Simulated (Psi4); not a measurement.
Run report: NH₃, geometry relaxation (part 2 of 4)

Continued. System: NH₃, SMILES N. Method: BP86/def2-SVP, RKS (Psi4 1.11). The geometry comes from this level: PBE0-D4/def2-TZVP.

Geometry of the input (Å):
```
N  -0.0699  0.2495  0.1109
H  0.4905  -0.3018  0.7492
H  -0.8875  -0.3019  -0.1189
H  0.4669  0.3543  -0.7412
```

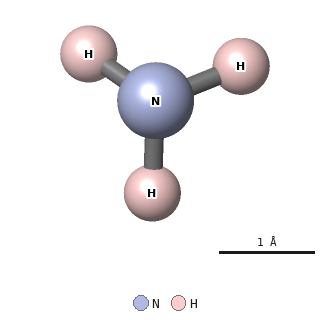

*The structure as given in the input (ball-and-stick view, seen at a tilt).*

### What the program printed, continued
```
   @DF-RKS iter   0:   -56.49474992561455   -5.64947e+01   1.51789e-03
   @DF-RKS iter   1:   -56.50849592419009   -1.37460e-02   4.38791e-04 ADIIS/DIIS
   @DF-RKS iter   2:   -56.50835928813446    1.36636e-04   7.74526e-04 ADIIS/DIIS
   @DF-RKS iter   3:   -56.50857800987505   -2.18722e-04   2.46410e-05 DIIS
   @DF-RKS iter   4:   -56.50857827609244   -2.66217e-07   6.19532e-06 DIIS
   @DF-RKS iter   5:   -56.50857829012456   -1.40321e-08   4.07382e-07 DIIS
   @DF-RKS iter   6:   -56.50857829018689   -6.23288e-11   2.16902e-08 DIIS
   @DF-RKS iter   7:   -56.50857829018717   -2.84217e-13   7.06145e-10 DIIS
  Energy and wave function converged.

  ==> Post-Iterations <==

   Electrons on quadrature grid:
      Ntotal   =   10.0000045634 ; deviation = 4.563e-06

    Final Occupation by Irrep:
              A
    DOCC [     5 ]
    NA   [     5 ]
    NB   [     5 ]

  @DF-RKS Final Energy:   -56.50857829018717

   => Energetics <=

    Nuclear Repulsion Energy =             11.7754151193878460
    One-Electron Energy =                 -99.3420705682322591
    Two-Electron Energy =                  39.0742555888746708
    DFT Exchange-Correlation Energy =      -8.0161784302174262
    Empirical Dispersion Energy =           0.0000000000000000
    VV10 Nonlocal Energy =                  0.0000000000000000
    Total Energy =                        -56.5085782901871738

Computation Completed

Properties will be evaluated at   0.000000,   0.000000,   0.000000 [a0]

Properties computed using the SCF density matrix

 Multipole Moments:

 ------------------------------------------------------------------------------------
     Multipole            Electronic (a.u.)      Nuclear  (a.u.)        Total (a.u.)
 ------------------------------------------------------------------------------------

 L = 1.  Multiply by 2.5417464519 to convert [e a0] to [Debye]
 Dipole X            :         -0.0587898            0.2226078            0.1638179
 Dipole Y            :          0.2097876           -0.7944053           -0.5846177
 Dipole Z            :          0.0932837           -0.3532371           -0.2599534
 Magnitude           :                                                    0.6604467

 ------------------------------------------------------------------------------------

	total time  =          1 seconds =       0.02 minutes

         ------------------------------------------------------------
                                   SCF GRAD
         ------------------------------------------------------------

  ==> Geometry <==

    Molecular point group: c1
    Full point group: C1

    Geometry (in Bohr), charge = 0, multiplicity = 1:

       Center              X                  Y                   Z               Mass
    ------------   -----------------  -----------------  -----------------  -----------------
         N           -0.032288430631     0.115225551296     0.051235729849    14.003074004430
         H            1.043142681808    -0.951923302086     1.266489002467     1.007825032230
         H           -1.592626000872    -0.952154015716    -0.394012312546     1.007825032230
         H            0.998110083781     0.303093148532    -1.584363866560     1.007825032230

  Nuclear repulsion =   11.775415119387846

   => Molecular Quadrature <=

    Radial Scheme          =       TREUTLER
    Pruning Scheme         =           NONE
    Nuclear Scheme         =       TREUTLER

    Blocking Scheme        =         OCTREE
    BS radius alpha        =              1
    Pruning alpha          =              1
    Radial Points          =             75
    Spherical Points       =            302
    Total Points           =          87938
    Total Blocks           =            714
    Max Points             =            256
    Max Functions          =             29
    Weights Tolerance      =       1.00E-15

  -Total Gradient:
     Atom            X                  Y                   Z
    ------   -----------------  -----------------  -----------------
       1        0.001848709300    -0.006601715133    -0.002933382168
       2       -0.000513445336     0.002153498156     0.001150966179
       3       -0.000816416171     0.002153262091     0.000959446623
       4       -0.000518370475     0.002297188424     0.000824588798

	total time  =          0 seconds =       0.00 minutes

    			-----------------------------------------

    			 OPTKING 3.0: for geometry optimizations

    			        with contributions from

    			-----------------------------------------

	                            ===> Fragment 1 <==

	 Z (Atomic Numbers)          Masses                          Geom
	       7.000000            14.003074         -0.03228843  0.11522555  0.05123573
	       1.000000             1.007825          1.04314268 -0.95192330  1.26648900
	       1.000000             1.007825         -1.59262600 -0.95215402 -0.39401231
	       1.000000             1.007825          0.99811008  0.30309315 -1.58436387

	 - Coordinate -           - BOHR/RAD -       - ANG/DEG -
	 R(1,2)           =         1.942215           1.027776
	 R(1,3)           =         1.942215           1.027776
	 R(1,4)           =         1.942216           1.027776
	 B(2,1,3)         =         1.861185         106.638019
	 B(2,1,4)         =         1.861172         106.637315
	 B(3,1,4)         =         1.861178         106.637637
	 O(2,1,3,4)       =         1.070934          61.359998
	 O(3,1,2,4)       =        -1.070931         -61.359822
	 O(4,1,2,3)       =         1.070938          61.360207

	        --- Internal Coordinate Step in ANG or DEG, aJ/ANG or AJ/DEG ---
	-------------------------------------------------------------------------------
	           Coordinate      Previous         Force          Change          New
	           ----------      --------        ------          ------        ------
	               R(1,2)       1.02778        0.00616        0.00279       1.03056
	               R(1,3)       1.02778        0.00616        0.00279       1.03056
	               R(1,4)       1.02778        0.00615        0.00279       1.03056
	             B(2,1,3)     106.63802       -0.00006       -0.71306     105.92496
	             B(2,1,4)     106.63731       -0.00006       -0.71189     105.92543
	             B(3,1,4)     106.63764       -0.00006       -0.71220     105.92544
	           O(2,1,3,4)      61.36000        0.00012        1.54090      62.90090
	           O(3,1,2,4)     -61.35982       -0.00012       -1.54107     -62.90089
	           O(4,1,2,3)      61.36021        0.00012        1.54042      62.90063
	-------------------------------------------------------------------------------

	                                 ==> Convergence Check <==

	Measures of convergence in internal coordinates in au.

	Criteria marked as inactive (o), active & met (*), and active & unmet ( ).

	----------------------------------------------------------------------------------------------
	   Step    Total Energy     Delta E     Max Force     RMS Force      Max Disp      RMS Disp
	----------------------------------------------------------------------------------------------
	  Convergence Criteria     1.00e-06 *    3.00e-04 *             o    1.20e-03 *             o
	----------------------------------------------------------------------------------------------
	     2     -56.50857829   -6.74e-04      1.59e-03      1.10e-03 o    2.69e-02      1.74e-02 o  ~
	----------------------------------------------------------------------------------------------

Next Geometry in Ang
	Fragment 1 (Ang)

	    N  -0.0192732155   0.0687879035   0.0305845111
	    H   0.5518097611  -0.5059102905   0.6674878870
	    H  -0.8402506696  -0.5060316117  -0.2094949277
	    H   0.5280308823   0.1569243975  -0.8381791603

    Structure for next step:
    Molecular point group: c1
    Full point group: C1

    Geometry (in Bohr), charge = 0, multiplicity = 1:

    N           -0.033266904076     0.118721334648     0.052789058565
    H            1.045923516673    -0.967300856809     1.256362007334
    H           -1.584689447367    -0.967530120740    -0.400895329158
    H            1.000987948191     0.285275169934    -1.588936348078

gradient() will perform analytic gradient computation.

  ==> Geometry <==

    Molecular point group: c1
    Full point group: C1

    Geometry (in Bohr), charge = 0, multiplicity = 1:

       Center              X                  Y                   Z               Mass
    ------------   -----------------  -----------------  -----------------  -----------------
         N           -0.033266904076     0.118721334648     0.052789058565    14.003074004430
         H            1.045923516673    -0.967300856809     1.256362007334     1.007825032230
         H           -1.584689447367    -0.967530120740    -0.400895329158     1.007825032230
         H            1.000987948191     0.285275169934    -1.588936348078     1.007825032230

  Running in c1 symmetry.

  Rotational constants: A =      9.57125  B =      9.57119  C =      6.17920 [cm^-1]
  Rotational constants: A = 286938.94907  B = 286937.02073  C = 185247.76215 [MHz]
  Nuclear repulsion =   11.748058505447359

  Charge       = 0
  Multiplicity = 1
  Electrons    = 10
  Nalpha       = 5
  Nbeta        = 5

   => Molecular Quadrature <=

    Radial Scheme          =       TREUTLER
    Pruning Scheme         =           NONE
    Nuclear Scheme         =       TREUTLER

    Blocking Scheme        =         OCTREE
    BS radius alpha        =              1
    Pruning alpha          =              1
    Radial Points          =             75
    Spherical Points       =            302
    Total Points           =          87951
    Total Blocks           =            709
    Max Points             =            255
    Max Functions          =             29
    Weights Tolerance      =       1.00E-15

   => Auxiliary Basis Set <=

  Basis Set: (DEF2-SVP AUX)
    Blend: DEF2-UNIVERSAL-JKFIT
    Number of shells: 43
    Number of basis functions: 131
    Number of Cartesian functions: 153
    Spherical Harmonics?: true
    Max angular momentum: 4

  Cached 100.0% of DFT collocation blocks in 0.073 [GiB].

  Minimum eigenvalue in the overlap matrix is 2.9485183481E-02.
  Reciprocal condition number of the overlap matrix is 6.5408120303E-03.
    Using symmetric orthogonalization.

  ==> Iterations <==

                           Total Energy        Delta E     RMS |[F,P]|

   @DF-RKS iter   0:   -56.50560388390770   -5.65056e+01   4.31819e-04
   @DF-RKS iter   1:   -56.50871367231106   -3.10979e-03   9.18814e-05 DIIS
   @DF-RKS iter   2:   -56.50871461758826   -9.45277e-07   8.31138e-05 DIIS
   @DF-RKS iter   3:   -56.50871669923331   -2.08165e-06   3.44383e-05 DIIS
   @DF-RKS iter   4:   -56.50871712348699   -4.24254e-07   2.66646e-06 DIIS
   @DF-RKS iter   5:   -56.50871712622862   -2.74164e-09   6.75048e-08 DIIS
   @DF-RKS iter   6:   -56.50871712623048   -1.85452e-12   5.41943e-09 DIIS
  Energy and wave function converged.

  ==> Post-Iterations <==

   Electrons on quadrature grid:
      Ntotal   =    9.9999992435 ; deviation = -7.565e-07

    Final Occupation by Irrep:
              A
    DOCC [     5 ]
    NA   [     5 ]
    NB   [     5 ]

  @DF-RKS Final Energy:   -56.50871712623048

   => Energetics <=

    Nuclear Repulsion Energy =             11.7480585054473590
    One-Electron Energy =                 -99.2869483811533513
    Two-Electron Energy =                  39.0432455024729421
    DFT Exchange-Correlation Energy =      -8.0130727529974273
    Empirical Dispersion Energy =           0.0000000000000000
    VV10 Nonlocal Energy =                  0.0000000000000000
    Total Energy =                        -56.5087171262304793

Computation Completed

Properties will be evaluated at   0.000000,   0.000000,   0.000000 [a0]

Properties computed using the SCF density matrix

 Multipole Moments:

 ------------------------------------------------------------------------------------
     Multipole            Electronic (a.u.)      Nuclear  (a.u.)        Total (a.u.)
 ------------------------------------------------------------------------------------

 L = 1.  Multiply by 2.5417464519 to convert [e a0] to [Debye]
 Dipole X            :         -0.0624800            0.2293537            0.1668737
 Dipole Y            :          0.2229799           -0.8185065           -0.5955266
 Dipole Z            :          0.0991450           -0.3639463           -0.2648012
 Magnitude           :                                                    0.6727692

 ------------------------------------------------------------------------------------

	total time  =          1 seconds =       0.02 minutes

         ------------------------------------------------------------
                                   SCF GRAD
         ------------------------------------------------------------

  ==> Geometry <==

    Molecular point group: c1
    Full point group: C1

    Geometry (in Bohr), charge = 0, multiplicity = 1:

       Center              X                  Y                   Z               Mass
    ------------   -----------------  -----------------  -----------------  -----------------
         N           -0.033266904076     0.118721334648     0.052789058565    14.003074004430
         H            1.045923516673    -0.967300856809     1.256362007334     1.007825032230
         H           -1.584689447367    -0.967530120740    -0.400895329158     1.007825032230
         H            1.000987948191     0.285275169934    -1.588936348078     1.007825032230

  Nuclear repulsion =   11.748058505447359

   => Molecular Quadrature <=

    Radial Scheme          =       TREUTLER
    Pruning Scheme         =           NONE
    Nuclear Scheme         =       TREUTLER

    Blocking Scheme        =         OCTREE
    BS radius alpha        =              1
    Pruning alpha          =              1
    Radial Points          =             75
    Spherical Points       =            302
    Total Points           =          87951
    Total Blocks           =            709
    Max Points             =            255
    Max Functions          =             29
    Weights Tolerance      =       1.00E-15

  -Total Gradient:
     Atom            X                  Y                   Z
    ------   -----------------  -----------------  -----------------
       1        0.001064553324    -0.003793397435    -0.001689716412
       2        0.000336761569     0.000940295471     0.001726172566
       3       -0.001702576467     0.000940189707     0.000441213400
       4        0.000302799259     0.001910914786    -0.000480370590

	total time  =          0 seconds =       0.00 minutes

    			-----------------------------------------

    			 OPTKING 3.0: for geometry optimizations

    			        with contributions from

    			-----------------------------------------

	                            ===> Fragment 1 <==

	 Z (Atomic Numbers)          Masses                          Geom
	       7.000000            14.003074         -0.03326690  0.11872133  0.05278906
	       1.000000             1.007825          1.04592352 -0.96730086  1.25636201
	       1.000000             1.007825         -1.58468945 -0.96753012 -0.40089533
	       1.000000             1.007825          1.00098795  0.28527517 -1.58893635

	 - Coordinate -           - BOHR/RAD -       - ANG/DEG -
	 R(1,2)           =         1.947481           1.030563
	 R(1,3)           =         1.947481           1.030563
	 R(1,4)           =         1.947482           1.030563
	 B(2,1,3)         =         1.848739         105.924957
	 B(2,1,4)         =         1.848747         105.925426
	 B(3,1,4)         =         1.848748         105.925441
	 O(2,1,3,4)       =         1.097828          62.900896
	 O(3,1,2,4)       =        -1.097828         -62.900887
	 O(4,1,2,3)       =         1.097823          62.900626

	        --- Internal Coordinate Step in ANG or DEG, aJ/ANG or AJ/DEG ---
	-------------------------------------------------------------------------------
	           Coordinate      Previous         Force          Change          New
	           ----------      --------        ------          ------        ------
	               R(1,2)       1.03056       -0.00601        0.00162       1.03219
	               R(1,3)       1.03056       -0.00601        0.00163       1.03219
	               R(1,4)       1.03056       -0.00600        0.00163       1.03219
	             B(2,1,3)     105.92496       -0.00004       -1.73111     104.19385
	             B(2,1,4)     105.92543       -0.00004       -1.73170     104.19373
	             B(3,1,4)     105.92544       -0.00004       -1.73222     104.19323
	           O(2,1,3,4)      62.90090        0.00009        3.57490      66.47579
	           O(3,1,2,4)     -62.90089       -0.00009       -3.57520     -66.47608
	           O(4,1,2,3)      62.90063        0.00009        3.57553      66.47615
	-------------------------------------------------------------------------------

	                                 ==> Convergence Check <==

	Measures of convergence in internal coordinates in au.

	Criteria marked as inactive (o), active & met (*), and active & unmet ( ).
```

Time and hardware: the Psi4 run behind this (4 atoms in its input) took 12 s (wall time) on one thread of Intel Xeon Platinum 8259CL (Skylake/Cascade Lake). Launch command: `psi4 -i h3n.in -o h3n.out -n 1`. The host was shared with other jobs.
